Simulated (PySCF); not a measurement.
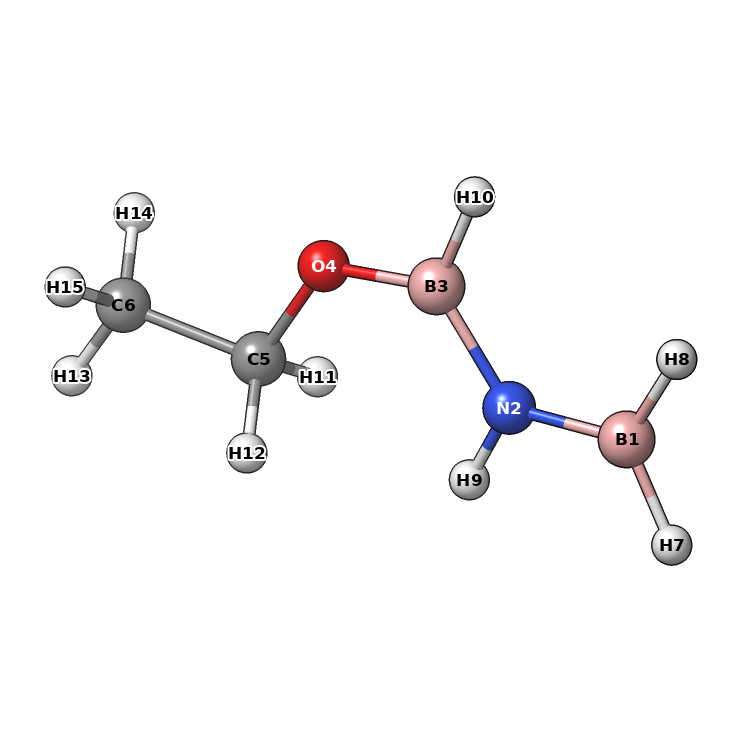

Computed geometry: GFN2-xTB optimisation. No frequency run is at hand to confirm it as a minimum. Properties computed with B3LYP/pcJ-1 indirect spin-spin coupling, non-relativistic, gas phase (PySCF 2.14.0). Isotopes: 11B, 13C, 1H, 15N, 17O.

Give the spin–spin coupling constants of these pairs, with the number of bonds between them: B1/H7, N2/B3, N2/H8, N2/H7, N2/H10, B3/H12, B3/H8.

```json
{"pair": "B1, H7", "bonds apart": "1", "J (Hz)": "134.0"}
{"pair": "N2, B3", "bonds apart": "1", "J (Hz)": "−23.8"}
{"pair": "N2, H8", "bonds apart": "2", "J (Hz)": "−3.7"}
{"pair": "N2, H7", "bonds apart": "2", "J (Hz)": "−1.8"}
{"pair": "N2, H10", "bonds apart": "2", "J (Hz)": "−11.4"}
{"pair": "B3, H12", "bonds apart": "3", "J (Hz)": "1.4"}
{"pair": "B3, H8", "bonds apart": "3", "J (Hz)": "6.0"}
```

The geometry is semi-empirical. Around B such bond lengths and angles can be off by a tenth of an ångström or more and by several degrees, and values that hang on the shape move with them.

The B3LYP/pcJ-1 indirect spin-spin coupling run behind this (15 atoms in its input) needed 89 s of wall time on one thread of Arm Neoverse N1, with a peak memory of 0.94 GiB. The host was shared with other jobs.
